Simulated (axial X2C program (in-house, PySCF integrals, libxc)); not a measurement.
# RfN⁻: relativistic diatomic calculation

System: RfN⁻. The reference is closed-shell RfN⁻; the roots are vertical excitation energies. The distance is the PBE0 minimum at charge −1.
Method: EOM-EE-CCSD, two-component X2C with atomic mean-field Coulomb and Gaunt terms, Rf dyall-acv3z, N dyall-av3z (cores contracted) (axial X2C program (in-house, PySCF integrals, libxc)).

### Summary

| quantity | value |
| --- | --- |
| outcome | converged |
| HF energy of the reference RfN⁻ | −38682.32941 hartree |
| MP2 energy of the reference RfN⁻ | −38682.88435 hartree |
| CCSD energy of the reference RfN⁻ (with the MP2 share of the virtual spinors left out of the coupled-cluster step) | −38682.86201 hartree |
| CCSD(T) energy of the reference RfN⁻ | −38682.88333 hartree |
| T1 diagnostic (spinor form; for a closed shell √2 times the usual value) | 0.056 |
| hardware | 1 thread of Arm Neoverse V1, 24 GiB of memory available, shared host |
| wall time | 2.1 min |
| peak memory | 1.2 GiB |

### Remarks

To bear in mind: some roots did not converge.

### Input
```
{"zs": [104, 7], "q": -1, "bas": ["dyall-acv3z", "dyall-av3z"], "r0": 2.0, "eom": "ee", "thr": -2.0, "nmax": 88}
```

The line is the task of a batch: nuclear charges, charge, bases, a first guess of the distance and further settings. This report covers the levels named above. The log is that of the reference distance 1.801 Å.

Launched within a batch (the task file carries these settings):
```bash
python <driver script> task.json out
```

### The program's output
```
two-component X2C + atomic mean field  HF
basis functions 288  fitting functions 1305  grid points 5074
iter        total energy     max residual
   1     -38682.270352830     2.68e+00
   2     -38682.326024108     1.67e-02
   3     -38682.327185506     1.62e-01
   4     -38682.329037519     4.38e-02
   5     -38682.329269473     9.79e-03
   6     -38682.329378025     1.92e-02
   7     -38682.329400857     1.71e-03
   8     -38682.329407099     3.17e-03
   9     -38682.329408719     1.23e-03
  10     -38682.329408978     4.56e-05
  11     -38682.329409041     2.14e-04
  12     -38682.329409055     7.62e-05
  13     -38682.329409057     2.35e-06
  14     -38682.329409058     1.31e-05
  15     -38682.329409058     4.38e-06
  16     -38682.329409058     6.31e-07
converged
one-electron -52668.81535336  Coulomb 14433.77856663  exact exchange -613.64502981  xc functional 0.00000000  nuclear repulsion 213.90394756  atomic mean-field constant -47.55154008
correlated 18  virtual 362  natural virtual 84  E(MP2) -0.554937118  MP2 remainder -0.116589826
iter   CCSD correlation   residual
   1     -0.385815902   3.02e-01
   2     -0.408972403   1.85e-01
   3     -0.414254822   5.36e-02
   4     -0.415277289   2.95e-02
   5     -0.415650152   1.59e-02
   6     -0.415917000   1.04e-02
   7     -0.415962381   5.39e-03
   8     -0.415933843   3.46e-03
   9     -0.416030266   2.46e-03
  10     -0.415997656   1.57e-03
  11     -0.416005436   1.03e-03
  12     -0.416019210   5.96e-04
  13     -0.416012095   3.58e-04
  14     -0.416012725   2.09e-04
  15     -0.416014429   1.33e-04
  16     -0.416014591   7.95e-05
  17     -0.416014631   5.60e-05
  18     -0.416015100   3.49e-05
  19     -0.416015325   2.23e-05
  20     -0.416015445   1.51e-05
  21     -0.416015543   1.11e-05
  22     -0.416015632   8.33e-06
  23     -0.416015731   5.90e-06
  24     -0.416015741   4.05e-06
(T) -0.021311330049635185  T1 0.0560  D1 0.1461  max T2 0.064
EOM-EE-CCSD roots
2*Omega      energy/Eh   energy/eV  one-particle weight
    0       0.05128653      1.3956      0.942
    0       0.05334882      1.4517      0.938
    0       0.07256220      1.9745      0.930
    0       0.07476385      2.0344      0.918
    0       0.08199475      2.2312      0.939  not converged
    2       0.05556428      1.5120      0.927
    2       0.07015442      1.9090      0.920
    2       0.07319834      1.9918      0.925
    2       0.07990789      2.1744      0.900  not converged
    4       0.06732694      1.8321      0.935
    4       0.08008325      2.1792      0.900
    4       0.08527893      2.3206      0.930
    6       0.09345508      2.5430      0.930  not converged
```

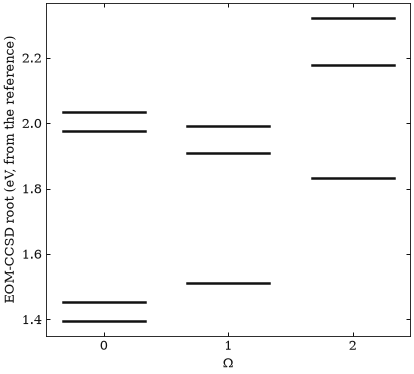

**Figure 1.** EOM-CCSD roots by Ω at 1.80 Å. The lowest has Ω = 0 and lies at 1.396 eV, with one-particle weight 0.94.
